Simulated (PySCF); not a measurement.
# One shape, several levels: NaSH (SMILES [Na][SH])

Aim: a comparison of 6 runs (MP2/STO-3G, BCCD(T)/STO-3G, CCSDT(Q)/STO-3G, QCISD(T)/STO-3G, CCSD(T)/STO-3G, FCI/STO-3G) of NaSH. 

Program for the calculation: PySCF 2.14.0.

4 further runs of the same task are left out: 4 set aside as unsound or not needed.

## (1) The system as given

The species is NaSH (3 atoms), meant as a singlet with charge 0. As SMILES, `[Na][SH]`. The Na1–S2 distance was set to 4.455 Å, away from the relaxed value. At this shape a bond of the SMILES string is far longer than usual.

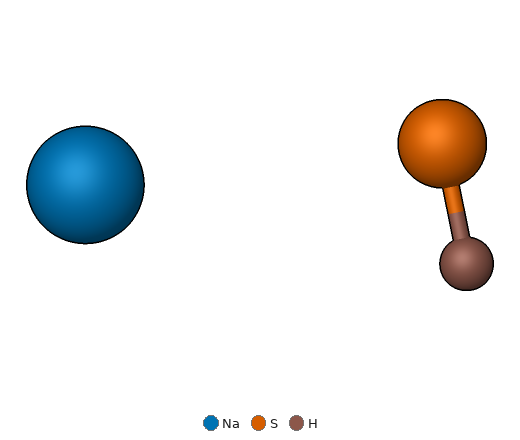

The structure, seen from a chosen angle (sodium blue, sulfur orange, hydrogen brown).

## (2) A single-point energy at MP2/STO-3G (run 1)

The input, job.py:

```python
from pyscf import gto, mp

system = gto.M(
    atom='Na 3.179504 -0.915493 1.623572; S -0.548100 0.679300 -0.223400; H -0.985700 -0.537400 -0.592500',
    spin=0,
    basis='sto-3g',
    charge=0,
    max_memory=1860,
    verbose=3,
)

calc0 = system.RHF()
calc0.conv_tol = 1e-10
calc0.kernel()
if not calc0.converged:
    calc0 = calc0.newton().run(calc0.mo_coeff, calc0.mo_occ)

pt = mp.MP2(calc0, frozen=6).run()
etot = pt.e_tot
print(f'total energy: {etot:.8f} hartree')
```

The run is started by

```bash
$ OMP_NUM_THREADS=1 python job.py
```

The program printed:

```text
converged SCF energy = -553.409655612485
E(RMP2) = -553.461657349535  E_corr = -0.0520017370500289
E(SCS-RMP2) = -553.462963413256  E_corr = -0.0533078007717711
total energy: -553.46165735 hartree
```

Run time: 0.64 s. Hardware: 1 thread of Intel Xeon Platinum 8488C (Sapphire Rapids), shared host; peak memory 0.12 GiB.

## (3) A single-point energy at BCCD(T)/STO-3G (run 2)

The input, run.py:

```python
from pyscf import gto, scf, cc
from pyscf.cc.bccd import bccd_kernel_

mol = gto.Mole()
mol.atom = '''
Na   3.179504  -0.915493   1.623572
S   -0.548100   0.679300  -0.223400
H   -0.985700  -0.537400  -0.592500
'''
mol.spin = 0
mol.verbose = 3
mol.basis = 'sto-3g'
mol.max_memory = 1860
mol.build()

hf = scf.RHF(mol)
hf.conv_tol = 1e-10
hf.kernel()
if not hf.converged:
    hf = hf.newton().run(hf.mo_coeff, hf.mo_occ)

mycc = cc.CCSD(hf, frozen=6).run()
mycc = bccd_kernel_(mycc, diis=True)
e_t = mycc.ccsd_t()
e_tot = mycc.e_tot + e_t
print(f'total energy: {e_tot:.8f} hartree')
```

The run is started by

```bash
$ OMP_NUM_THREADS=1 python run.py
```

The program printed:

```text
converged SCF energy = -553.409655612485
E(CCSD) = -553.4692638363825  E_corr = -0.05960822389791971
BCCD loop starts.

[... 24 lines left out ...]
CCSD converged
[... 23 lines left out ...]
CCSD converged
[... 3 lines left out ...]
******** <class 'pyscf.cc.ccsd.CCSD'> ********
CC2 = 0
CCSD nocc = 8, nmo = 13
frozen orbitals 6
max_cycle = 50
direct = 0
conv_tol = 1e-07
conv_tol_normt = 1e-05
diis_space = 6
diis_start_cycle = 0
diis_start_energy_diff = 1e+09
Init E_corr(CCSD) = -0.0609063637330387
cycle = 1  E_corr(CCSD) = -0.0609303924542568  dE = -2.40287212e-05  norm(t1,t2) = 0.000185433
cycle = 2  E_corr(CCSD) = -0.0609193673394087  dE = 1.10251148e-05  norm(t1,t2) = 3.58329e-05
cycle = 3  E_corr(CCSD) = -0.0609193420360242  dE = 2.53033845e-08  norm(t1,t2) = 4.92375e-05
cycle = 4  E_corr(CCSD) = -0.0609193702963581  dE = -2.82603339e-08  norm(t1,t2) = 7.8054e-06
CCSD converged
E(CCSD) = -553.4689825527443  E_corr = -0.06091937029635806
BCC iter:    2  E:    -553.468982552744  dE:    3.009e-06  |t1|:    9.800e-06
CCSD(T) correction = -0.00198890045893966
total energy: -553.47097145 hartree
```

Wall time 0.78 s (1 thread of Intel Xeon Platinum 8488C (Sapphire Rapids), shared host); peak memory 0.1 GiB.

Run 3 isn't shown in full; the table further down has it.

## (4) A single-point energy at QCISD(T)/STO-3G (run 4)

The input, calc.py:

```python
from pyscf import gto, scf, cc

mol = gto.M(
    atom='''
Na       3.179504      -0.915493       1.623572
S       -0.548100       0.679300      -0.223400
H       -0.985700      -0.537400      -0.592500
''',
    max_memory=1860,
    verbose=3,
    charge=0,
    spin=0,
    basis='sto-3g',
)

mf = scf.RHF(mol)
mf.conv_tol = 1e-10
mf.kernel()
if not mf.converged:
    mf = mf.newton().run(mf.mo_coeff, mf.mo_occ)

mycc = cc.QCISD(mf, frozen=6)
mycc.kernel()
e_t = mycc.qcisd_t()
e_final = mycc.e_tot + e_t
print('E(%s) = %.9f' % ('QCISD(T)', e_final))
```

The run is started by

```bash
$ OMP_NUM_THREADS=1 python calc.py
```

The program printed:

```text
converged SCF energy = -553.409655612485
E(QCISD) = -553.4696242582858  E_corr = -0.05996864580112871
QCISD(T) correction = -0.00145334785316544
E(QCISD(T)) = -553.471077606
```

It took 0.64 s on 1 thread of Intel Xeon Platinum 8488C (Sapphire Rapids), shared host; peak memory 0.1 GiB.

Run 5 isn't shown in full; the table further down has it.

## (5) A single-point energy at FCI/STO-3G (run 6)

The input, run.py:

```python
from pyscf import gto, mcscf
from pyscf import fci

molecule = gto.M(
    atom='''
Na   3.179504  -0.915493   1.623572
S   -0.548100   0.679300  -0.223400
H   -0.985700  -0.537400  -0.592500
''',
    max_memory=1860,
    spin=0,
    basis='sto-3g',
    charge=0,
    verbose=3,
)

calc0 = molecule.RHF()
calc0.conv_tol = 1e-10
calc0.kernel()
if not calc0.converged:
    calc0 = calc0.newton().run(calc0.mo_coeff, calc0.mo_occ)

cas = mcscf.CASCI(calc0, calc0.mo_coeff.shape[-1] - 6, (molecule.nelec[0] - 6, molecule.nelec[1] - 6))  # full CI above the frozen core
cas.fcisolver = fci.direct_spin0.FCI(molecule)  # even spin states alone
cas.kernel()
print('<S^2> = %.4f' % cas.fcisolver.spin_square(cas.ci, cas.ncas, cas.nelecas)[0])
e_tot = cas.e_tot
print('E(%s) = %.9f' % ('FCI', e_tot))
```

The run is started by

```bash
$ OMP_NUM_THREADS=1 python run.py
```

The program printed:

```text
converged SCF energy = -553.409655612485
CASCI E = -553.470805828825  E(CI) = -66.8598033789958  S^2 = 0.0000000
<S^2> = 0.0000
E(FCI) = -553.470805829
```

Wall time 11 s (1 thread of Intel Xeon Platinum 8488C (Sapphire Rapids), shared host); peak memory 0.48 GiB.

## (6) The series

| run | level | energy (Eh) | dipole moment (D) of the reference | correlation energy (mEh) | wall time |
| --- | --- | --- | --- | --- | --- |
| 1 | MP2/STO-3G | -553.461657 | 21.28 | -52.0 | 0.64 s |
| 2 | BCCD(T)/STO-3G | -553.470971 | – | -61.3 | 0.78 s |
| 3 | CCSDT(Q)/STO-3G | -553.470812 | 21.28 | -61.2 | 2.1 s |
| 4 | QCISD(T)/STO-3G | -553.471078 | 21.28 | -61.4 | 0.64 s |
| 5 | CCSD(T)/STO-3G | -553.470932 | 21.28 | -61.3 | 0.86 s |
| 6 | FCI/STO-3G | -553.470806 | 21.28 | -61.2 | 11 s |

## (7) Outcome

```
                                          quantity          value
                               run 6: total energy  -553.47081 Eh
       run 6: dipole moment (Hartree–Fock density)        21.28 D
run 6: correlation energy (6 core orbitals frozen)      -61.2 mEh
```

Against full CI in this basis: MP2 +9.1 mEh; BCCD(T) -0.2 mEh; CCSDT(Q) -0.0 mEh; QCISD(T) -0.3 mEh; CCSD(T) -0.1 mEh. In runs 1, 2, 3, 4, 5, 6 the basis is minimal, so the values are rough. All runs together took 16 s, the longest 11 s.
